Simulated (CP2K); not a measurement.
# CH3BCl (SMILES C[B]Cl) at UPBE/DZVP-MOLOPT-SR-GTH (core potential)

Aim: the vertical ionisation energy of CH3BCl at UPBE/DZVP-MOLOPT-SR-GTH (core potential), from 2 runs. 

The calculation is run with CP2K 2026.2.

1 further run of the same task is left out (set aside as unsound or not needed).

### Step 1. The molecule

CH3BCl: 6 atoms, total charge 0, spin state doublet. SMILES: `C[B]Cl`. The shape is that of a PBE0-D4/def2-TZVP optimisation.

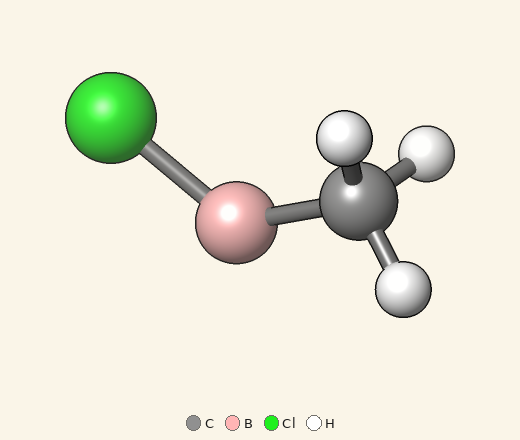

The structure, seen from a chosen angle (carbon grey, boron pink, chlorine green, hydrogen white).

### Step 2. The energy at UPBE/DZVP-MOLOPT-SR-GTH (core potential)

File job.inp:

```
&GLOBAL
  PROJECT_NAME job
  RUN_TYPE ENERGY
  PRINT_LEVEL MEDIUM
&END GLOBAL

&FORCE_EVAL
  METHOD Quickstep
  &DFT
    BASIS_SET_FILE_NAME BASIS_MOLOPT
    POTENTIAL_FILE_NAME GTH_POTENTIALS
    CHARGE 0
    MULTIPLICITY 2
    SPIN_POLARIZED T
    &QS
      METHOD GPW
      EPS_DEFAULT 1.0E-10
    &END QS
    &MGRID
      CUTOFF 400
      REL_CUTOFF 50
      NGRIDS 4
    &END MGRID
    &POISSON
      PERIODIC NONE
      POISSON_SOLVER MULTIPOLE
    &END POISSON
    &SCF
      SCF_GUESS ATOMIC
      EPS_SCF 1.0E-05
      MAX_SCF 40
      &OT ON
        MINIMIZER DIIS
        PRECONDITIONER FULL_ALL
      &END OT
      &OUTER_SCF
        EPS_SCF 1.0E-05
        MAX_SCF 2
      &END OUTER_SCF
    &END SCF
    &XC
      &XC_FUNCTIONAL PBE
      &END XC_FUNCTIONAL
    &END XC
    &PRINT
      &MOMENTS
        PERIODIC F
        REFERENCE COM
        MAX_MOMENT 1
      &END MOMENTS
      &MO_CUBES
        NLUMO 2
        NHOMO -1
        WRITE_CUBE F
      &END MO_CUBES
      &HIRSHFELD OFF
      &END HIRSHFELD
    &END PRINT
  &END DFT
  &SUBSYS
    &CELL
      ABC [angstrom] 9.5 9.4 9.6
      PERIODIC NONE
    &END CELL
    &COORD
      UNIT bohr
      C     -0.5478316     0.6145389    -0.5903504
      B      0.3690635    -2.0021648     0.3169071
      Cl     2.7737400    -2.5619017     2.4524866
      H     -2.0286210     1.2126373     0.7383160
      H      0.9339027     2.0575338    -0.5474537
      H     -1.4210740     0.5582251    -2.4573999
    &END COORD
    &TOPOLOGY
      &CENTER_COORDINATES
      &END CENTER_COORDINATES
    &END TOPOLOGY
    &KIND C
      BASIS_SET DZVP-MOLOPT-SR-GTH-q4
      POTENTIAL GTH-PBE-q4
    &END KIND
    &KIND B
      BASIS_SET DZVP-MOLOPT-SR-GTH-q3
      POTENTIAL GTH-PBE-q3
    &END KIND
    &KIND Cl
      BASIS_SET DZVP-MOLOPT-SR-GTH-q7
      POTENTIAL GTH-PBE-q7
    &END KIND
    &KIND H
      BASIS_SET DZVP-MOLOPT-SR-GTH-q1
      POTENTIAL GTH-PBE-q1
    &END KIND
  &END SUBSYS
&END FORCE_EVAL
```

Command:

```bash
$ OMP_NUM_THREADS=1 cp2k.psmp job.inp > job.out
```

The program printed:

```text
CP2K| version string:                                       CP2K version 2026.2
[...]
 GLOBAL| Method name                                                        CP2K
[...]
 GLOBAL| Run type                                                         ENERGY
[...]
 DFT| Spin unrestricted (spin-polarized) Kohn-Sham calculation               UKS
 DFT| Multiplicity                                                             2
[...]
 DFT| Charge                                                                   0
[...]
 FUNCTIONAL| PBE:
 QS| Method:                                                                 GPW
[...]
 QS| Density cutoff [a.u.]:                                                200.0
[...]
 QS| Relative density cutoff [a.u.]:                                        25.0
[...]
                             - Atoms:                                          6
[...]
                             - Spherical basis functions:                     54
[...]
 Number of electrons:                                                          9
[...]
     1 OT DIIS     0.15E+00    2.7     0.14781229       -22.8110773087 -2.28E+01
[...]
    27 OT DIIS     0.15E+00    3.1     0.00000971       -25.2370608653 -7.65E-08
  *** SCF run converged in    27 steps ***
[...]
  Overlap energy of the core charge distribution:               0.00000123772746
  Self energy of the core charge distribution:                -57.33963658443434
  Core Hamiltonian energy:                                     15.39874288261551
  Hartree energy:                                              23.46248732025074
  Exchange-correlation energy:                                 -6.75865572146061
  Total energy:                                               -25.23706086530123
[...]
                     Mulliken Population Analysis
 #  Atom  Element  Kind  Atomic population (alpha,beta) Net charge  Spin moment
       1     C        1         2.181235     2.153017    -0.334252     0.028218
       2     B        2         1.887088     0.983784     0.129127     0.903304
       3     Cl       3         3.552481     3.500716    -0.053197     0.051765
       4     H        4         0.452375     0.456905     0.090719    -0.004530
       5     H        4         0.466271     0.447445     0.086284     0.018825
       6     H        4         0.460549     0.458132     0.081319     0.002418
 # Total charge and spin        9.000000     8.000000    -0.000000     1.000000
[...]
  Dipole moment [Debye]
    X= -0.4073999E+00 Y=  0.1208006E+01 Z= -0.3236786E+00  Total=      1.3153031
[...]
 HOMO - LUMO gap [eV] :    6.264645
 ENERGY| Total FORCE_EVAL ( QS ) energy [hartree]            -25.237060865301235
[...]
```

Run time: 84 s. Hardware: 1 thread of Arm Neoverse V1, shared host; peak memory 0.92 GiB.

### Step 3. The singlet cation, same level

File molecule.inp:

```
&GLOBAL
  PROJECT molecule
  RUN_TYPE ENERGY
  PRINT_LEVEL MEDIUM
&END GLOBAL
&FORCE_EVAL
  METHOD QUICKSTEP
  &DFT
    BASIS_SET_FILE_NAME BASIS_MOLOPT
    POTENTIAL_FILE_NAME GTH_POTENTIALS
    CHARGE 1
    MULTIPLICITY 1
    ! Quickstep
    &QS
      METHOD GPW
      EPS_DEFAULT 1.0E-10
    &END QS
    &MGRID
      CUTOFF 400
      REL_CUTOFF 50
      NGRIDS 4
    &END MGRID
    &POISSON
      PERIODIC NONE
      POISSON_SOLVER MULTIPOLE
    &END POISSON
    &SCF
      SCF_GUESS ATOMIC
      EPS_SCF 1.0E-06
      MAX_SCF 50
      &OT ON
        MINIMIZER DIIS
        PRECONDITIONER FULL_ALL
      &END OT
      &OUTER_SCF
        EPS_SCF 1.0E-06
        MAX_SCF 10
      &END OUTER_SCF
    &END SCF
    &XC
      &XC_FUNCTIONAL PBE
      &END XC_FUNCTIONAL
    &END XC
    &PRINT
      &MOMENTS
        PERIODIC F
        REFERENCE COM
        MAX_MOMENT 1
      &END MOMENTS
      &MO_CUBES
        NLUMO 1
        NHOMO -1
        WRITE_CUBE F
      &END MO_CUBES
      &HIRSHFELD OFF
      &END HIRSHFELD
    &END PRINT
  &END DFT
  ! structure
  &SUBSYS
    &CELL
      ABC [angstrom] 9.5 9.4 9.6
      PERIODIC NONE
    &END CELL
    &COORD
      UNIT bohr
      C     -0.5478316     0.6145389    -0.5903504
      B      0.3690635    -2.0021648     0.3169071
      Cl     2.7737400    -2.5619017     2.4524866
      H     -2.0286210     1.2126373     0.7383160
      H      0.9339027     2.0575338    -0.5474537
      H     -1.4210740     0.5582251    -2.4573999
    &END COORD
    &TOPOLOGY
      &CENTER_COORDINATES
      &END CENTER_COORDINATES
    &END TOPOLOGY
    &KIND C
      BASIS_SET DZVP-MOLOPT-SR-GTH-q4
      POTENTIAL GTH-PBE-q4
    &END KIND
    &KIND B
      BASIS_SET DZVP-MOLOPT-SR-GTH-q3
      POTENTIAL GTH-PBE-q3
    &END KIND
    &KIND Cl
      BASIS_SET DZVP-MOLOPT-SR-GTH-q7
      POTENTIAL GTH-PBE-q7
    &END KIND
    &KIND H
      BASIS_SET DZVP-MOLOPT-SR-GTH-q1
      POTENTIAL GTH-PBE-q1
    &END KIND
  &END SUBSYS
&END FORCE_EVAL
```

Command:

```bash
$ OMP_NUM_THREADS=1 cp2k.psmp -i molecule.inp > molecule.out 2>&1
```

The program printed:

```text
CP2K| version string:                                       CP2K version 2026.2
[...]
 GLOBAL| Method name                                                        CP2K
[...]
 GLOBAL| Run type                                                         ENERGY
[...]
 DFT| Spin restricted Kohn-Sham (RKS) calculation                            RKS
 DFT| Multiplicity                                                             1
[...]
 DFT| Charge                                                                   1
[...]
 FUNCTIONAL| PBE:
 QS| Method:                                                                 GPW
[...]
 QS| Density cutoff [a.u.]:                                                200.0
[...]
 QS| Relative density cutoff [a.u.]:                                        25.0
[...]
                             - Atoms:                                          6
[...]
                             - Spherical basis functions:                     54
[...]
 Number of electrons:                                                         16
[...]
     1 OT DIIS     0.15E+00    1.6     0.37452705       -22.0005605344 -2.20E+01
[...]
     4 OT DIIS     0.15E+00    1.2     0.00000032       -24.9444861494 -9.09E-11
  *** SCF run converged in     4 steps ***
[...]
  Overlap energy of the core charge distribution:               0.00000123772746
  Self energy of the core charge distribution:                -57.33963658443434
  Core Hamiltonian energy:                                     14.86983100740924
  Hartree energy:                                              23.92832285118590
  Exchange-correlation energy:                                 -6.40300466133557
  Total energy:                                               -24.94448614944731
[...]
                     Mulliken Population Analysis
 #  Atom  Element  Kind  Atomic population                           Net charge
       1     C        1          4.229942                             -0.229942
       2     B        2          2.443181                              0.556819
       3     Cl       3          6.714386                              0.285614
       4     H        4          0.865952                              0.134048
       5     H        4          0.866307                              0.133693
       6     H        4          0.880232                              0.119768
 # Total charge                             16.000000                  1.000000
[...]
  Dipole moment [Debye]
    X= -0.2348402E+01 Y=  0.8850803E+00 Z= -0.1939876E+01  Total=      3.1719829
[...]
 HOMO - LUMO gap [eV] :    3.844069
 ENERGY| Total FORCE_EVAL ( QS ) energy [hartree]            -24.944486149447307
[...]
```

It took 96 s on 1 thread of Arm Neoverse V1, shared host; peak memory 0.73 GiB.

### Step 4. What came out

Level: UPBE/DZVP-MOLOPT-SR-GTH (core potential).

| quantity | value |
| --- | --- |
| doublet CH3BCl: total energy | -25.23706 Eh |
| doublet CH3BCl: dipole moment | 1.32 D |
| doublet CH3BCl: HOMO energy (highest over α and β) | -4.29 eV |
| doublet CH3BCl: LUMO energy (lowest over α and β) | -2.21 eV |
| doublet CH3BCl: ⟨S²⟩ | 0.753 |
| singlet cation: total energy | -24.94449 Eh |
| singlet cation: HOMO energy | -15.08 eV |
| singlet cation: LUMO energy | -11.23 eV |
| singlet cation: HOMO–LUMO gap | 3.84 eV |
| vertical ionisation energy (to the singlet cation) | 7.961 eV |

**Reading.** Removing an electron at fixed nuclei costs 7.96 eV (184 kcal/mol).
